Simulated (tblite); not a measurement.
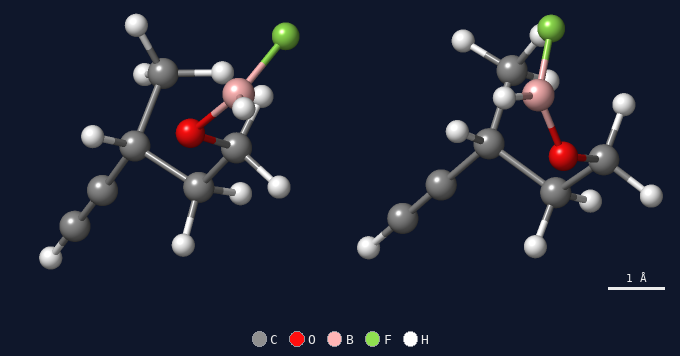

Two geometries of C6H10BFO, drawn at one scale. One is the start of a relaxation, the other its converged end. The picture is a ball-and-stick view, seen from a free direction.

Level of theory: GFN2-xTB geometry optimisation, gas phase (tblite 0.8.0). 

Which one is relaxed?

The right one is the relaxed one. After 161 geometry steps the energy has fallen by 36.5 kcal/mol. The atom that moves furthest after the best rigid fit is an H atom (1.53 Å). Largest moves by element: H 1.53 Å, F 1.41 Å, B 0.81 Å, O 0.73 Å, C 0.54 Å. Near-neighbour distances that change, for instance: B–O 1.477 → 1.316 Å, B–F 1.440 → 1.339 Å, C–C 1.482 → 1.538 Å, C–C 1.495 → 1.454 Å. Among the angles between lasting bonds that change: C–O–B 104.7° → 125.1°, C–C–H 105.1° → 109.8°, O–B–H 124.9° → 120.2°. Groups turn about C–O by about 70°, C–C by about 50°, B–O by about 50°.

Time and hardware: the GFN2-xTB geometry optimisation behind this (19 atoms in its input) needed 1.9 s of wall time on one thread of Arm Neoverse N1, with a peak memory of 0.18 GiB. The host was shared with other jobs.
